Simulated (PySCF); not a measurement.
## Spin–spin coupling calculation, with input and output: C3H11GeN

- system: C3H11GeN
- method: PBE0/6-31G indirect spin-spin coupling, non-relativistic, gas phase (PySCF 2.14.0)

The geometry comes from this level: GFN2-xTB.

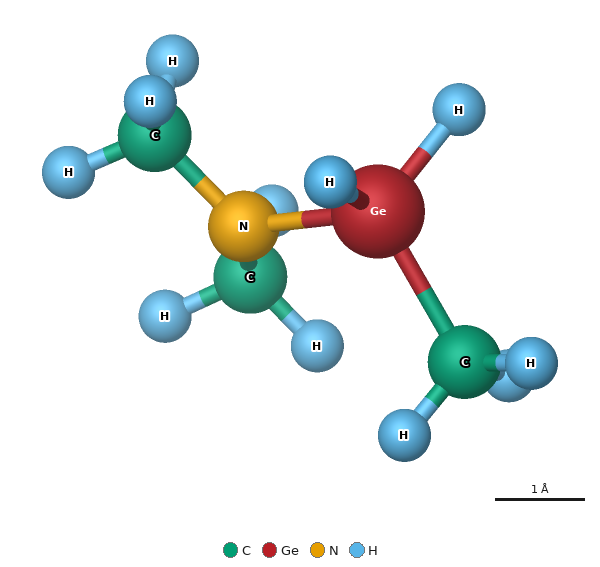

The structure (ball-and-stick view, seen at a tilt). Sticks mark near contacts.

Input file
```
{"job": {"kind": "j", "xc": "PBE0", "basis": "6-31G"}, "charge": 0, "multiplicity": 1}
C      2.336590    -0.577058     0.403427
Ge     0.967059     0.627565    -0.331345
N     -0.650418     0.218030     0.429375
C     -1.094697    -1.156422     0.495050
C     -1.761164     1.123971     0.238117
H      3.329611    -0.203042     0.169480
H      2.254005    -1.580067    -0.007303
H      2.241892    -0.639020     1.484349
H      0.993837     0.595761    -1.856471
H      1.178845     2.063955     0.066358
H     -1.617346    -1.476884    -0.416564
H     -0.237913    -1.809155     0.652011
H     -1.783457    -1.278827     1.336604
H     -2.303291     0.936649    -0.698346
H     -1.392606     2.148888     0.226236
H     -2.468545     1.014600     1.065097
```

The first line tells a small driver script what to run in PySCF; the rest is the geometry in Å.

Run on 1 CPU thread, shared host.

Launch command:
```bash
OMP_NUM_THREADS=1 python <driver script> task.json out
```

What the program printed
```
coarse grid: 55272 points
cycle   1  E = -2251.7594460906  dE = -3.305e-01  |g| = 4.103e-01  |ddm| = 3.445e+00
cycle   2  E = -2251.7314953500  dE =  2.795e-02  |g| = 5.360e-01  |ddm| = 1.066e+00
cycle   3  E = -2251.8037913906  dE = -7.230e-02  |g| = 6.663e-02  |ddm| = 6.393e-01
cycle   4  E = -2251.8046848367  dE = -8.934e-04  |g| = 2.113e-02  |ddm| = 7.615e-02
cycle   5  E = -2251.8047932922  dE = -1.085e-04  |g| = 3.273e-03  |ddm| = 2.341e-02
cycle   6  E = -2251.8047957237  dE = -2.431e-06  |g| = 1.044e-03  |ddm| = 4.404e-03
final grid: 116752 points
cycle   7  E = -2251.8047968089  dE =  1.303e-08  |g| = 1.129e-03  |ddm| = 2.130e-03
cycle   8  E = -2251.8047967139  dE =  9.503e-08  |g| = 1.270e-03  |ddm| = 2.131e-03
cycle   9  E = -2251.8047971311  dE = -4.172e-07  |g| = 7.767e-05  |ddm| = 1.180e-03
cycle  10  E = -2251.8047971324  dE = -1.374e-09  |g| = 8.902e-06  |ddm| = 7.214e-05
cycle  11  E = -2251.8047971325  dE = -1.637e-11  |g| = 4.738e-06  |ddm| = 1.665e-05
```

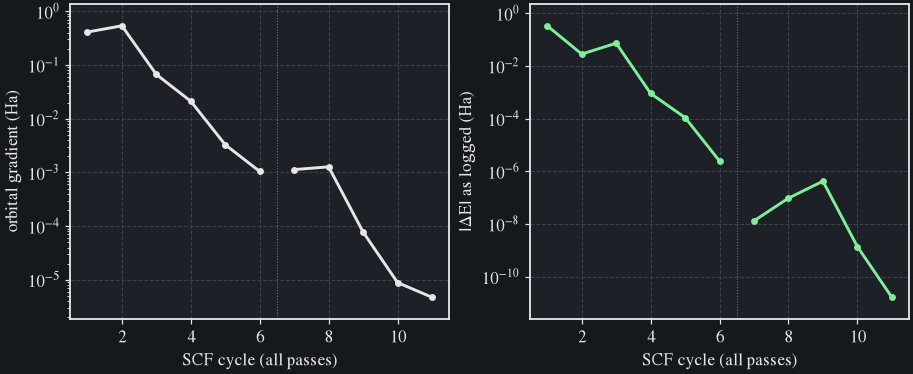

Convergence of the self-consistent field: orbital gradient and size of the energy change against the SCF cycle. The dotted line marks the change from a coarse to the final integration grid. The first 6 cycles use a coarse grid, the final grid takes over at cycle 7, and the field converges after 11 cycles in all.

```
converged SCF energy = -2251.8047971325

Indirect spin-spin couplings (Hz)
  i      j    bonds     total        FC       PSO       DSO        SD
  0 C    2 N    2     -3.028    -3.073     0.029     0.026    -0.010
  0 C    3 C    3      0.145     0.144    -0.004     0.004         -
  0 C    4 C    3      2.106     2.234    -0.001    -0.127         -
  0 C    5 H    1    137.516   135.071     1.401     1.044         -
  0 C    6 H    1    137.968   135.517     1.390     1.061         -
  0 C    7 H    1    140.255   137.868     1.322     1.065         -
  0 C    8 H    2     10.298    10.840     0.064    -0.607         -
  0 C    9 H    2      2.698     3.305     0.084    -0.691         -
  0 C   11 H    4      0.446     0.080    -0.070     0.436         -
  0 C   12 H    4      0.297     0.399     0.080    -0.182         -
  0 C   14 H    4      0.441     0.849     0.082    -0.490         -
  2 N    3 C    1     -9.219    -8.819     0.163    -0.139    -0.423
  2 N    4 C    1     -9.294    -8.926     0.188    -0.138    -0.417
  2 N    5 H    3     -3.039    -3.249    -0.039     0.252    -0.002
  2 N    6 H    3      0.486     0.453    -0.036     0.055     0.014
  2 N    7 H    3     -0.196    -0.156    -0.014    -0.036     0.009
  2 N    8 H    2     -0.626    -0.842    -0.103     0.304     0.015
  2 N    9 H    2     -6.027    -6.174    -0.015     0.141     0.020
  2 N   10 H    2      0.508     0.701    -0.155    -0.049     0.011
  2 N   11 H    2     -0.462    -0.237    -0.113    -0.099    -0.014
  2 N   12 H    2     -1.018    -0.747    -0.211    -0.061     0.001
  2 N   13 H    2      0.483     0.675    -0.155    -0.048     0.012
  2 N   14 H    2     -0.427    -0.201    -0.119    -0.093    -0.015
  2 N   15 H    2     -1.145    -0.883    -0.203    -0.059    -0.000
  3 C    4 C    2     -1.432    -1.243    -0.200     0.011         -
  3 C    6 H    4      0.251     0.157    -0.054     0.149         -
  3 C    8 H    3     -0.971    -0.716     0.061    -0.316         -
  3 C    9 H    3      4.191     4.815     0.129    -0.753         -
  3 C   10 H    1    143.820   142.082     0.761     0.977         -
  3 C   11 H    1    142.946   141.136     0.772     1.037         -
  3 C   12 H    1    148.975   147.310     0.720     0.944         -
  3 C   13 H    3      1.966     1.924    -0.007     0.049         -
  3 C   14 H    3     10.772    11.108     0.147    -0.483         -
  3 C   15 H    3      2.198     2.147    -0.019     0.070         -
  4 C    5 H    4     -0.336     0.020     0.114    -0.470         -
  4 C    6 H    4     -0.476    -0.190     0.094    -0.379         -
  4 C    7 H    4     -0.528    -0.314     0.070    -0.284         -
  4 C    8 H    3     -0.916    -0.712     0.038    -0.242         -
  4 C    9 H    3      0.775     0.713    -0.011     0.073         -
  4 C   10 H    3      1.992     1.945    -0.008     0.056         -
  4 C   11 H    3     10.662    10.993     0.146    -0.477         -
  4 C   12 H    3      2.121     2.076    -0.016     0.061         -
  4 C   13 H    1    144.334   142.603     0.760     0.971         -
  4 C   14 H    1    143.439   141.660     0.769     1.010         -
  4 C   15 H    1    148.557   146.898     0.721     0.938         -
  5 H    6 H    2    -19.966   -19.257     1.010    -1.720         -
  5 H    7 H    2    -19.623   -18.883     1.004    -1.744         -
  5 H    8 H    3     -1.756    -0.860     0.159    -1.055         -
  5 H    9 H    3      0.329     1.003     0.071    -0.745         -
  5 H   10 H    5     -1.075    -0.094     0.410    -1.391         -
  5 H   11 H    5     -0.656    -0.124     0.276    -0.809         -
  5 H   12 H    5     -1.017    -0.090     0.444    -1.371         -
  5 H   13 H    5     -1.226    -0.021     0.400    -1.604         -
  5 H   14 H    5     -1.118     0.086     0.309    -1.513         -
  5 H   15 H    5     -0.714     0.311     0.408    -1.434         -
  6 H    7 H    2    -18.753   -18.042     0.980    -1.692         -
  6 H    8 H    3      0.041     0.598     0.041    -0.598         -
  6 H    9 H    3      6.333     9.627     0.680    -3.974         -
  6 H   11 H    5      1.675    -0.019    -0.796     2.489         -
  6 H   12 H    5     -0.367    -0.043     0.238    -0.562         -
  6 H   13 H    5     -0.739     0.079     0.280    -1.098         -
  6 H   14 H    5     -1.354    -0.047     0.398    -1.705         -
  6 H   15 H    5     -0.860    -0.055     0.364    -1.169         -
  7 H    8 H    3      5.080     8.265     0.694    -3.880         -
  7 H    9 H    3     -0.946     0.129     0.160    -1.236         -
  7 H   10 H    5     -0.611    -0.017     0.342    -0.936         -
  7 H   11 H    5      1.133     0.019    -0.531     1.645         -
  7 H   13 H    5     -0.884     0.112     0.399    -1.395         -
  7 H   14 H    5     -0.844    -0.042     0.211    -1.013         -
  7 H   15 H    5     -0.555    -0.102     0.197    -0.650         -
  8 H    9 H    2     10.748    14.097     0.340    -3.688         -
  8 H   10 H    4      0.782     0.780    -0.091     0.094         -
  8 H   11 H    4     -0.999     0.091     0.143    -1.234         -
  8 H   12 H    4     -0.777     0.700     0.538    -2.016         -
  8 H   13 H    4      0.675     0.482    -0.142     0.334         -
  8 H   14 H    4     -0.624     0.103     0.053    -0.780         -
  8 H   15 H    4     -0.817     0.581     0.524    -1.922         -
  9 H   10 H    4     -2.167    -0.042     0.532    -2.657         -
  9 H   11 H    4     -1.709     0.890     0.480    -3.080         -
  9 H   12 H    4     -0.875     0.573     0.484    -1.932         -
  9 H   13 H    4     -0.643     0.021     0.264    -0.928         -
  9 H   14 H    4      1.593    -0.388    -0.698     2.680         -
  9 H   15 H    4     -0.367     0.128     0.313    -0.808         -
 10 H   11 H    2    -16.953   -16.096     0.858    -1.716         -
 10 H   12 H    2    -15.538   -14.580     0.916    -1.874         -
 10 H   13 H    4      1.718     0.845    -0.619     1.492         -
 10 H   14 H    4     -1.505    -0.500     0.579    -1.585         -
 10 H   15 H    4      1.226     1.493     0.172    -0.439         -
 11 H   12 H    2    -19.617   -18.628     0.837    -1.827         -
 11 H   13 H    4     -1.499    -0.514     0.562    -1.547         -
 11 H   14 H    4      1.006     2.267     0.730    -1.990         -
 11 H   15 H    4     -0.849     0.091     0.555    -1.495         -
 12 H   13 H    4      1.071     1.381     0.203    -0.513         -
 12 H   14 H    4     -0.883     0.060     0.562    -1.506         -
 12 H   15 H    4      1.117     0.148    -0.695     1.664         -
 13 H   14 H    2    -17.129   -16.243     0.891    -1.777         -
 13 H   15 H    2    -15.348   -14.370     0.928    -1.906         -
 14 H   15 H    2    -19.663   -18.621     0.873    -1.915         -
```

Results in brief

| quantity | value |
| --- | --- |
| outcome | converged |
| total energy | −2251.804797 hartree |
| HOMO | −5.64 eV |
| LUMO | 1.31 eV |
| dipole moment | 0.69 D |
| wall time | 13 s |
| peak memory | 0.64 GiB |

Remarks

Settings chosen away from the usual ones: PBE0/6-31G. Spin–orbit coupling is left out, which matters for the heavy atoms.

Hardware used: one thread of Arm Neoverse V1. The machine was shared with other jobs.
